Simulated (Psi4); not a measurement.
# UB3LYP-D3M(0)/may-cc-pVTZ run of FSe (Selenium monofluoride)

What is the energy change on altering one bond length of FSe (Selenium monofluoride) at UB3LYP-D3M(0)/may-cc-pVTZ? 

The results are computed with Psi4 1.11.

**1. The structure to begin with**

FSe: 2 atoms, total charge 0, spin state doublet. SMILES: `F[Se]`. Geometry: a GFN2-xTB relaxation, a rough one for these elements and not checked as a minimum.

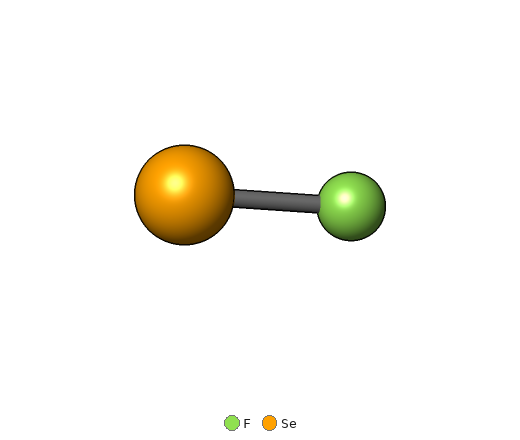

Viewed from a chosen angle; fluorine green, selenium orange.

**2. Energy and one-electron properties at UB3LYP-D3M(0)/may-cc-pVTZ**

calc.dat reads:

```
memory 1600 mb

molecule mol {
  0 2
  F
  Se 1 1.80761
}

set {
  reference uks
  scf_type  pk
}

E, wfn = energy('b3lyp-d3m/may-cc-pVTZ', return_wfn=True)
oeprop(wfn, 'MBIS_CHARGES', 'DIPOLE', 'WIBERG_LOWDIN_INDICES', 'MAYER_INDICES')
```

Started as:

```
psi4 calc.dat calc.out -n 1
```

calc.out:

```text
Psi4 1.11 release

   => Loading Basis Set <=

    Name: MAY-CC-PVTZ
    Role: ORBITAL
    Keyword: BASIS

   => B3LYP-D3M: Empirical Dispersion <=

        s6 =       1.000000
        s8 =       1.532981
       sr6 =       1.338153
      beta =       0.013988

         ---------------------------------------------------------
                                   SCF
                              UKS Reference
                        1 Threads,   1525 MiB Core
         ---------------------------------------------------------

  ==> Geometry <==

    Molecular point group: c2v
    Full point group: C_inf_v

    Geometry (in Angstrom), charge = 0, multiplicity = 2:

       Center              X                  Y                   Z               Mass
    ------------   -----------------  -----------------  -----------------  -----------------
         F            0.000000000000     0.000000000000    -1.460425755015    18.998403162730
         SE           0.000000000000     0.000000000000     0.347184244985    79.916521800000

  Running in c2v symmetry.

  Rotational constants: A = ************  B =      0.33612  C =      0.33612 [cm^-1]
  Rotational constants: A = ************  B =  10076.64321  C =  10076.64321 [MHz]
  Nuclear repulsion =   89.581395580363022

  Charge       = 0
[... 76 lines left out ...]
    Weights Tolerance      =       1.00E-15
[... 53 lines left out ...]
   @UKS iter   1: -2501.00335330366761   -2.31260e+00   3.37514e-02 DIIS/ADIIS
[... 2 lines left out ...]
   @UKS iter   4: -2501.45892435059932    1.08856e-03   2.69206e-03 DIIS/ADIIS
[... 2 lines left out ...]
   @UKS iter   7: -2501.46371344693489   -1.67936e-06   1.31588e-05 DIIS
[... 2 lines left out ...]
  Energy and wave function converged.
[... 10 lines left out ...]
   @S^2 Observed:                7.526534809E-01
[... 43 lines left out ...]
    Final Occupation by Irrep:
[... 11 lines left out ...]
    One-Electron Energy =               -3659.9035721401014598
[... 2 lines left out ...]
    Empirical Dispersion Energy =          -0.0000762583843709
[... 25 lines left out ...]
 Dipole X            :          0.0000000            0.0000000            0.0000000
[... 18 lines left out ...]
 Dipole X            :          0.0000000            0.0000000            0.0000000
[... 15 lines left out ...]
  MBIS Dipoles: [e a0]
[... 16 lines left out ...]
      1       F    9   10.870521   18.616894   38.625133
      2      SE   34   39.532336   99.252579   325.343949

  MBIS Valence Widths: [a0]
   Center  Symbol  Z     Width
      1       F    9    0.345229
      2      SE   34    0.599712

  MBIS Valence Charges: (a.u.)
   Center  Symbol  Z     Charge
      1       F    9   -7.616392
      2      SE   34   -7.623650

  Mayer Bond Indices:

  Total Bond Index:
  Irrep: 1 Size: 2 x 2

                 1                   2

    1     0.00000000000000     0.86479824971560
    2     0.86479824971560     0.00000000000000

  Alpha Contribution:
  Irrep: 1 Size: 2 x 2

                 1                   2

    1     0.00000000000000     0.36109578577700
    2     0.36109578577700     0.00000000000000

  Beta Contribution:
  Irrep: 1 Size: 2 x 2

                 1                   2

    1     0.00000000000000     0.50370246393859
    2     0.50370246393859     0.00000000000000

  Atomic Valences:

 #  #
 Irrep: 1
      1:    0.864798249715596
      2:    0.864798249715596

  Wiberg Bond Indices using Orthogonal Lowdin Orbitals:

  Total Bond Index:
  Irrep: 1 Size: 2 x 2

                 1                   2

    1     0.00000000000000     1.77108607439735
    2     1.77108607439735     0.00000000000000

  Alpha Contribution:
  Irrep: 1 Size: 2 x 2

                 1                   2

    1     0.00000000000000     0.84667849419315
    2     0.84667849419315     0.00000000000000

  Beta Contribution:
  Irrep: 1 Size: 2 x 2

                 1                   2

    1     0.00000000000000     0.92440758020420
    2     0.92440758020420     0.00000000000000

  Atomic Valences:

 #  #
 Irrep: 1
      1:    1.771086074397350
      2:    1.771086074397350

    Psi4 run time: 0:00:10.72
```

Wall time 12 s (1 thread of Intel Xeon 6975P-C (Granite Rapids), shared host); peak memory 1.2 GiB.

Atomic charges (e):

```csv
atom,MBIS
F1,-0.228
Se2,+0.227
```

**3. The distorted shape at the same level**

fse.xyz reads:

```xyz
2
FSe
F      0.000000     0.000000     0.180810
Se     0.000000     0.000000     1.807610
```

job.py reads:

```python
import psi4

psi4.set_memory('1600 MB')
psi4.set_num_threads(1)
psi4.set_output_file('run.log', False)

with open('fse.xyz') as f:
    atoms = ''.join(f.readlines()[2:])
geom = psi4.geometry('0 2\n' + atoms + '')

options = {'reference': 'uks', 'scf_type': 'pk'}
psi4.set_options(options)

e, wfn = psi4.energy('b3lyp-d3mzero/may-cc-pVTZ', return_wfn=True)
psi4.oeprop(wfn, 'MBIS_CHARGES', 'DIPOLE', 'WIBERG_LOWDIN_INDICES', 'MAYER_INDICES')
print(f'b3lyp-d3mzero/may-cc-pVTZ energy: {e:.10f} Eh')
for k, v in sorted(psi4.core.scalar_variables().items()):
    print(f'{k:45s} {v:18.10f}')
```

Started as:

```
python job.py
```

run.log (excerpt; [...] marks lines left out):

```text
[...]
   @UKS iter   1: -2500.97644239878673   -2.05815e+00   3.42671e-02 ADIIS/DIIS
[...]
   @UKS iter   7: -2501.45440130586212   -1.01196e-06   1.07877e-05 DIIS
[...]
   @S^2 Observed:                7.527028073E-01
[...]
```

The script printed:

```text
b3lyp-d3mzero/may-cc-pVTZ energy: -2501.4544015105 Eh
B3LYP-D3M DISPERSION CORRECTION ENERGY             -0.0000395239
CURRENT ENERGY                                  -2501.4544015105
CURRENT REFERENCE ENERGY                        -2501.4544015105
DD SOLVATION ENERGY                                 0.0000000000
DFT FUNCTIONAL TOTAL ENERGY                     -2501.4543619866
DFT TOTAL ENERGY                                -2501.4544015105
DFT VV10 ENERGY                                     0.0000000000
DFT XC ENERGY                                     -78.5653515279
DISPERSION CORRECTION ENERGY                       -0.0000395239
GRID ELECTRONS ALPHA                               22.0000053648
GRID ELECTRONS BETA                                21.0000048198
GRID ELECTRONS TOTAL                               43.0000101846
NUCLEAR REPULSION ENERGY                           99.5378820169
ONE-ELECTRON ENERGY                             -3679.8021595697
PCM POLARIZATION ENERGY                             0.0000000000
PE ENERGY                                           0.0000000000
SCF ITERATION ENERGY                            -2501.4544015105
SCF ITERATIONS                                      9.0000000000
SCF TOTAL ENERGY                                -2501.4544015105
TWO-ELECTRON ENERGY                              1157.3752670942
XC GRID RADIAL POINTS                              75.0000000000
XC GRID SPHERICAL POINTS                          302.0000000000
XC GRID TOTAL POINTS                            44272.0000000000
```

Wall time 11 s (1 thread of Intel Xeon 6975P-C (Granite Rapids), shared host); peak memory 1.2 GiB.

Atomic charges (e):

```csv
atom,MBIS
F1,-0.155
Se2,+0.155
```

**4. What came out**

At UB3LYP-D3M(0)/may-cc-pVTZ:

| quantity | value |
| --- | --- |
| first shape: total energy | -2501.46371 Eh |
| first shape: dipole moment | 1.79 D |
| first shape: HOMO energy (highest over α and β) | -7.01 eV |
| first shape: LUMO energy (lowest over α and β) | -5.09 eV |
| first shape: dispersion energy | -0.20 kJ/mol |
| first shape: ⟨S²⟩ | 0.753 |
| distorted shape: total energy | -2501.45440 Eh |
| distorted shape: dipole moment | 0.84 D |
| distorted shape: HOMO energy (highest over α and β) | -6.53 eV |
| distorted shape: LUMO energy (lowest over α and β) | -4.62 eV |
| distorted shape: dispersion energy | -0.10 kJ/mol |
| distorted shape: ⟨S²⟩ | 0.753 |
| energy change with the F1–Se2 bond shortened from 1.808 to 1.627 Å | 0.253 eV |

In words: With the F1–Se2 bond shortened from 1.808 to 1.627 Å the energy rises by 0.25 eV (5.8 kcal/mol). The first shape isn't relaxed at this level, so the change isn't measured from a minimum.
